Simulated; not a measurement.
# Single-point calculation of ThSb

System: ThSb (Fm-3m, 2 atoms in the cell).
Method: DFT PBEsol, scalar-relativistic, plane waves, PAW, no spin polarisation.

It belongs to a series of runs on one base structure; here: volume 31.179 Å³/atom. Figures and captions count atoms from 1; the log counts them from 0 in places.

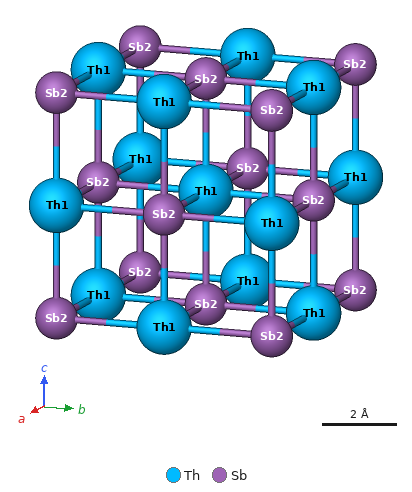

Figure 1. The input geometry (ball-and-stick view of the cell 4 times as large as that of the calculation, set on its symmetry axes, seen slightly off an axis; atoms are numbered from 1 in the order of the input). Near neighbours in the crystal (not all of them lie inside the picture): Th has 6 Sb at 3.15 Å; Sb has 6 Th at 3.15 Å.

Input file
```yaml
crystal:
  lattice:
    - [0.0, 3.1474077521, 3.1474077521]
    - [3.1474077521, 0.0, 3.1474077521]
    - [3.1474077521, 3.1474077521, 0.0]
  atoms:
    - { symbol: Th, position: [0.5, 0.5, 0.5] }
    - { symbol: Sb, position: [0.0, 0.0, 0.0] }
basis:
  ecutwfc: 420
  ecutrho_ratio: 4
kpoints:
  mp_grid: { grid: [10, 10, 10] }
hamiltonian:
  xc: pbesol
scf:
  occupations: { method: gaussian, width: 0.05 }
output:
  forces: true
  stress: true
  eigenvalues: true
```

Machine: 4 threads of AMD EPYC (Zen 3), 24 GiB of memory available, shared host.

Launch command:
```bash
dft run input.yaml --threads 4 --pin off --max-ram 8192MiB --backend cpu --events-out ev --progress --plain --runs-dir out
```

Output
```
Engine: dft, x86_64-unknown-linux-gnu
Pseudopotentials: kind: paw
Pseudopotential: Th, paw, valence charge 12, recommended cutoff 420 eV (normal), Th.paw
Pseudopotential: Sb, paw, valence charge 15, recommended cutoff 420 eV (normal), Sb.paw
Functional definition: PBEsol
  exchange = pbesol_x
  correlation = pbesol_c
Crystal: 2 atoms, lattice volume = 62.358 Å³
Basis set: ecut = 420 eV, 1243 PW (Γ), exchange–correlation on 60×60×60 points (8 copies of the dense FFT grid, shifted against one another)
Bands: 18, of which v1, the nominal top of the filled ones, is band 14 counted from 1 (13 counted from 0)
Symmetry: 48 space group operations
Space group: Fm-3m (ITA 225), of the structure as read, at distance tolerance 4.0e-5 Å
k-points: 47 of 1000
Non-local potential: Th, projectors of the file, l = 0: 3, l = 1: 2, l = 2: 2, l = 3: 3
Non-local potential: Sb, projectors of the file, l = 0: 2, l = 1: 2, l = 2: 2, l = 3: 2
PAW form: soft (Blöchl's): semilocal exchange-correlation on the pseudo side does not see the compensation charge
PAW frozen core: Th, regenerated for the run's functional, and the local potential with it (the file was generated under x = pbe(κ = 0.804, μ = 0.2195149727645171), c = pbe(β = 0.06672455060314922))
PAW frozen core: Sb, regenerated for the run's functional, and the local potential with it (the file was generated under x = pbe(κ = 0.804, μ = 0.2195149727645171), c = pbe(β = 0.06672455060314922))
PAW one-centre angular grid: Th, 590 points (default); XC on 64 Gauss nodes
PAW one-centre angular grid: Sb, 590 points (default); XC on 64 Gauss nodes
Initial density: superposition of atomic densities (neutral atoms: chi_scale 0, normalization atom), corrected by the library's trained network
Initial wavefunctions: pseudopotential atomic-orbital guess
Functional: x = pbesol(κ = 0.804, μ = 0.12345679012345678), c = pbesol(β = 0.046)
SCF iter   1: F=—  HF=-19466.013563 eV  |F-HF|=—  |Δ(HF+E_count)|=         —  Δρ=1.98e-3  dr2=1.37e-3  ethr=1.77e-3  ⟨swp⟩=5.5  Hψ=3795  notcnv=0
preconditioner: auto → none  [insulator: Δε(μ)=0.072 eV  Ē_g=5.221 eV  σ=0.050 eV  W_gap=0.55  n_scr=14 (ndim 8)  ℏωp=14.1 eV  f_vac=0.000  D(μ)=1.17/eV (n_scr^D=8)  ε∞_Penn≈8.3]
SCF iter   2: F=—  HF=-19466.011714 eV  |F-HF|=—  |Δ(HF+E_count)|=   1.85e-3  Δρ=9.22e-4  dr2=2.07e-4  ethr=5.09e-6  ⟨swp⟩=2.0  Hψ=1980  notcnv=0  defer=6
SCF iter   3: F=—  HF=-19466.011723 eV  |F-HF|=—  |Δ(HF+E_count)|=   8.86e-6  Δρ=2.95e-4  dr2=1.17e-4  ethr=7.68e-7  ⟨swp⟩=2.0  Hψ=1480  notcnv=0  defer=6
SCF iter   4: F=—  HF=-19466.011687 eV  |F-HF|=—  |Δ(HF+E_count)|=   3.58e-5  Δρ=9.96e-5  dr2=2.39e-6  ethr=4.33e-7  ⟨swp⟩=2.3  Hψ=1247  notcnv=0  defer=6
SCF iter   5: F=—  HF=-19466.011689 eV  |F-HF|=—  |Δ(HF+E_count)|=   1.92e-6  Δρ=3.76e-5  dr2=4.43e-7  ethr=8.85e-9  ⟨swp⟩=2.0  Hψ=1426  notcnv=0  defer=6
SCF iter   6: F=-19466.011689 eV  HF=-19466.011689 eV  |F-HF|=2.45e-8  |Δ(HF+E_count)|=   4.17e-9  Δρ=6.54e-6  dr2=2.04e-8  ethr=3.70e-10  ⟨swp⟩=6.6  Hψ=3985  notcnv=0
SCF 1 converged in 6 iterations: F = -19466.011689 eV  dr2 = 2.04e-8
  greatest PAW one-centre occupation: 0.996 electrons in one spin orbital (limit 2), on the Sb atom at site 1 (counted from 0), in its partial waves of l = 2
SCF converged after 6 iterations
Free energy (F): -19466.011689 eV
Harris-Foulkes:  -19466.011689 eV  (|F-HF|=2.45e-8)
Internal energy: -19466.010215 eV  (E = F + TS)
E sigma→0 (E₀):  -19466.010952 eV
Entropy (-TS):   -0.001474 eV (-0.737 meV/atom)
Fermi energy:    13.037772 eV
--- Per-component energies (eV) ---
  E_band       = -158.807095
  E_kinetic    = 434.022930
  E_local      = -1987.870851  (includes V_loc(G=0)·N_el)
  E_nonlocal   = 525.872473
  E_hartree    = 844.905699
  E_xc         = -524.009083
  E_vxc        = -275.248907  (∫ρ·V_xc dr)
  E_paw        = -16375.648451  (= ΣΔE_a)
  E_vpaw       = -545.386757  (= ΣTr[D̂ρ^β])
  E_aug_tail   = -0.000002  (compensation charges beyond the density's cutoff)
  E_ewald      = -2383.752114
  E_core_change = 0.469186  (= ΣΔE_core)
  E_smearing   = -0.001474  (= −TS)
  E_closure    = 0.000000  (closes the sum)
  Σ components = -19466.011689   (vs F -19466.011689, Δ=0.00e0)
--- Forces (eV/Å), atoms counted from 1 ---
  atom   1  Th     0.00000000    -0.00000000    -0.00000000
  atom   2  Sb    -0.00000000    -0.00000000    -0.00000000
  max |Σ_I F_I| component: 6.25e-30 eV/Å
--- Stress (GPa, compression-positive) ---
       -0.042420       0.000000       0.000000
        0.000000      -0.042420       0.000000
        0.000000       0.000000      -0.042420
  P = ⅓ Tr σ = -0.0424 GPa (-0.424 kbar)
--- Band table (eV; the first three rows and the last of 47) ---
  k-point 0: bands = ["-27.1416", "-15.5361", "-15.5361", "-15.4877", "-15.4877", "-15.4877", "-4.9214", "-4.9214", "-4.9214", "2.5105", "11.8460", "11.8460", "11.8460", "12.9956", "12.9956", "12.9956", "13.9443", "13.9527"]
  k-point 1: bands = ["-27.1403", "-15.5366", "-15.5366", "-15.4876", "-15.4874", "-15.4874", "-4.9759", "-4.9216", "-4.9216", "2.6664", "11.2790", "11.5199", "11.5199", "12.9868", "13.1253", "13.1253", "14.1716", "14.1716"]
  k-point 2: bands = ["-27.1366", "-15.5379", "-15.5379", "-15.4874", "-15.4868", "-15.4868", "-5.1123", "-4.9219", "-4.9219", "3.0919", "10.2175", "10.9313", "10.9313", "12.9918", "13.4280", "13.4280", "14.4791", "14.4791"]
  k-point 46: bands = ["-27.1238", "-15.5380", "-15.5301", "-15.4871", "-15.4850", "-15.4826", "-5.2217", "-5.1518", "-5.0854", "3.6963", "9.8510", "10.5786", "10.6127", "13.1170", "13.8818", "14.4912", "14.5427", "14.6494"]
```

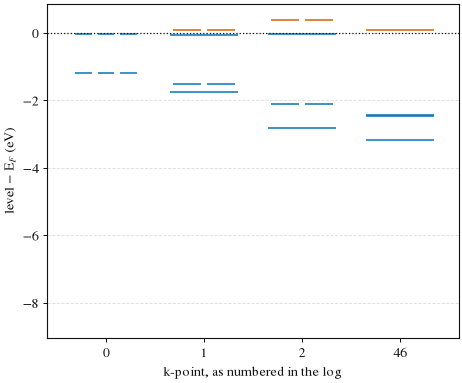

Figure 2. Kohn–Sham levels near the Fermi level (dotted) at the few k-points that the log prints; levels within 0.02 eV of each other stand side by side. The system is metallic on the full mesh.

Results in brief

```tsv
quantity	value
outcome	converged
space group (tolerance 0.01 Å)	Fm-3m (225)
electrons treated	27
free energy	−19466.0117 eV
Fermi energy	13.038 eV
gap on the k-point mesh	none (metallic)
pressure	−0.04 GPa
largest force (length of the vector)	under 0.001 eV/Å
wall time	0.84 s (CPU time 2.5 s)
peak memory	0.44 GiB
```

Remarks

Spin–orbit coupling is left out, which matters for Th.
